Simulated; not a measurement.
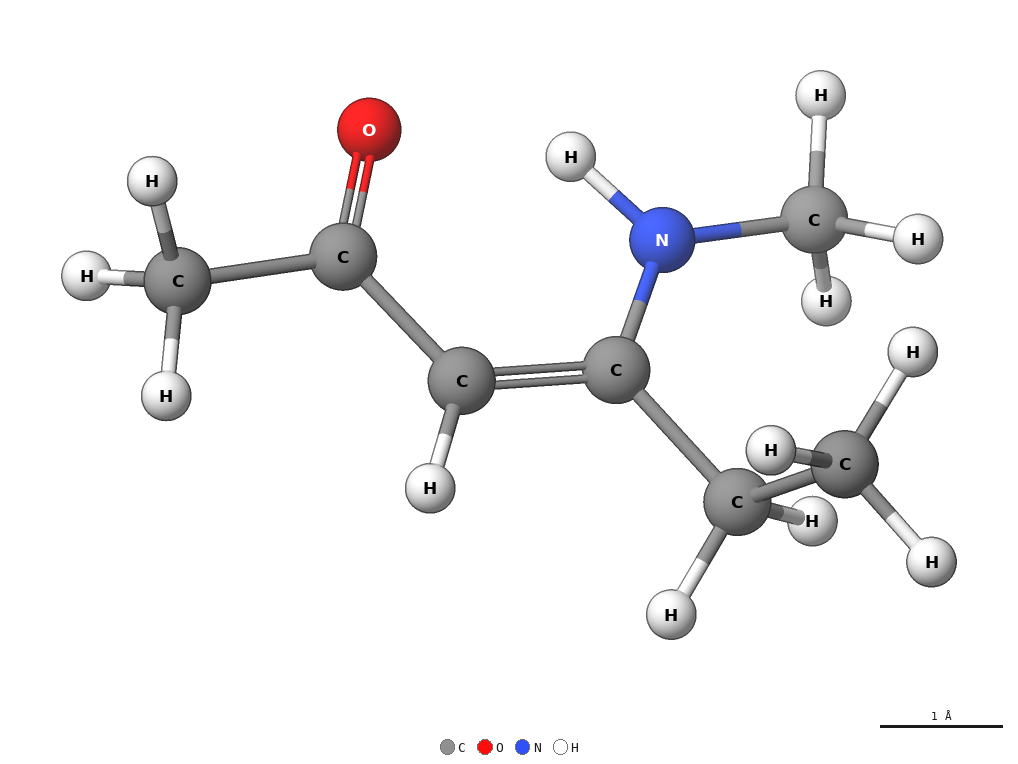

Starting geometry of the run.

The calculation was set up as follows.

```yaml
crystal:
  periodic: [false, false, false]
  atoms:
    - {symbol: C, position_ang: [-1.268155, -2.273954, 0.168318]}
    - {symbol: C, position_ang: [0.082823, -1.748502, -0.312047]}
    - {symbol: C, position_ang: [0.247743, -0.286738, -0.027066]}
    - {symbol: C, position_ang: [-0.069231, 0.650088, -0.989526]}
    - {symbol: C, position_ang: [0.030800, 2.054599, -0.758855]}
    - {symbol: C, position_ang: [-0.333999, 2.991190, -1.882587]}
    - {symbol: O, position_ang: [0.405720, 2.543655, 0.318179]}
    - {symbol: N, position_ang: [0.658979, 0.090732, 1.184383]}
    - {symbol: C, position_ang: [1.120230, -0.775451, 2.233003]}
    - {symbol: H, position_ang: [-1.368377, -3.338431, -0.053172]}
    - {symbol: H, position_ang: [-2.082067, -1.742115, -0.327707]}
    - {symbol: H, position_ang: [-1.395248, -2.140263, 1.244557]}
    - {symbol: H, position_ang: [0.170036, -1.898251, -1.389388]}
    - {symbol: H, position_ang: [0.892796, -2.316247, 0.154564]}
    - {symbol: H, position_ang: [-0.402692, 0.295657, -1.955148]}
    - {symbol: H, position_ang: [-1.136764, 3.651982, -1.547476]}
    - {symbol: H, position_ang: [0.527248, 3.622718, -2.112321]}
    - {symbol: H, position_ang: [-0.649924, 2.469414, -2.786111]}
    - {symbol: H, position_ang: [0.721436, 1.111246, 1.274773]}
    - {symbol: H, position_ang: [0.397108, -1.559866, 2.469922]}
    - {symbol: H, position_ang: [1.265991, -0.177813, 3.132055]}
    - {symbol: H, position_ang: [2.076146, -1.253654, 1.990251]}
basis:
  gaussian: {orbitals: "6-31G*"}
hamiltonian: {xc: {name: BLYP}}
md: {timestep: 0.5 fs, n_steps: 20, ensemble: nvt_langevin, temperature: 700, initial_velocities: maxwell_boltzmann, friction: 0.01, seed: 220}
```

It was started with:

```sh
dft run in.yaml --threads 4 --pin off --events-out ev --progress --plain --max-ram 66560MiB --backend cpu
```

Result (its end):

```
mean field -11002.24236201 eV, -404.3249492161 hartree, gradient 9.5e-6 eV, S^2 0.000000; 0 other end points of the search recorded, 0 dependent functions left out
the calculation of the forces begins
reference -11002.24271830 eV, -404.3249623094 hartree; 35, 35 occupied and 126, 126 virtual orbitals, 2048 factors
2048 factors; their error is unknown
mean field -11002.24236201 eV, -404.3249492161 hartree, gradient 9.5e-6 eV, S^2 0.000000; 1 other end points of the search recorded, 0 dependent functions left out
the calculation of the forces begins
reference -11002.24271830 eV, -404.3249623094 hartree; 35, 35 occupied and 126, 126 virtual orbitals, 2048 factors
md step    20: t =    10.00 fs  T =   475.8 K  F+E_penalty+E_count = -11002.24236201 eV  E_kin = 1.352949 eV  (57 SCF iters)
Total energy: -11002.24271830 eV, -404.3249623094 hartree
Atom 0 at    -1.256740    -2.247435     0.172022 Å, force    -2.021258    -2.254677    -0.808853 eV/Å
Atom 1 at     0.042610    -1.738548    -0.405419 Å, force     0.298184     0.511950     3.497331 eV/Å
Atom 2 at     0.185410    -0.304929    -0.013246 Å, force     1.235496     0.815055    -0.187278 eV/Å
Atom 3 at    -0.039411     0.662032    -0.969332 Å, force     0.303687    -0.237062    -0.151363 eV/Å
Atom 4 at     0.113793     2.044729    -0.810875 Å, force    -0.812876     1.653605     1.259419 eV/Å
Atom 5 at    -0.341704     2.999748    -1.882047 Å, force     0.689210    -2.056301    -2.018360 eV/Å
Atom 6 at     0.439766     2.580473     0.281329 Å, force     0.761073     0.194704     0.912021 eV/Å
Atom 7 at     0.649031     0.083344     1.196100 Å, force    -0.307502    -1.403461     0.955152 eV/Å
Atom 8 at     1.046019    -0.776990     2.324712 Å, force     1.565834     0.650354    -0.223807 eV/Å
Atom 9 at    -1.366733    -3.381578    -0.047580 Å, force     0.073950     1.323365     0.330434 eV/Å
Atom 10 at    -2.141352    -1.758920    -0.368604 Å, force     0.910207    -0.365200     0.759600 eV/Å
Atom 11 at    -1.386883    -2.132430     1.264580 Å, force     0.110065     0.166987    -0.234598 eV/Å
Atom 12 at     0.037538    -1.796423    -1.419814 Å, force    -0.154813    -0.242197    -3.413343 eV/Å
Atom 13 at     0.928771    -2.285258    -0.069480 Å, force     0.136263    -0.419438     0.330569 eV/Å
Atom 14 at    -0.118603     0.346699    -1.962584 Å, force    -0.665623    -0.812222    -1.696434 eV/Å
Atom 15 at    -1.002280     3.738838    -1.555068 Å, force    -1.646126     1.116178     1.015428 eV/Å
Atom 16 at     0.473831     3.569119    -2.278148 Å, force     1.184267     0.469120    -0.401703 eV/Å
Atom 17 at    -0.760950     2.425116    -2.738123 Å, force    -0.164126     0.402722     0.110965 eV/Å
Atom 18 at     0.931424     1.058382     1.224795 Å, force    -0.228038     0.910204     0.065538 eV/Å
Atom 19 at     0.417882    -1.649210     2.488332 Å, force    -0.650198     0.009472     0.143467 eV/Å
Atom 20 at     1.129509    -0.115787     3.237404 Å, force    -0.201549    -0.751108    -0.597783 eV/Å
Atom 21 at     2.068695    -1.213755     2.111965 Å, force    -0.416127     0.317950     0.353599 eV/Å
Dipole moment:     0.073168    -0.731642     0.040564 e Å
```

Self-consistency was reached.

Time and hardware: the run behind this (22 atoms in its input) took 47 s of wall time on 4 threads of AMD EPYC 7R13. The host was shared, and the program was a development build.
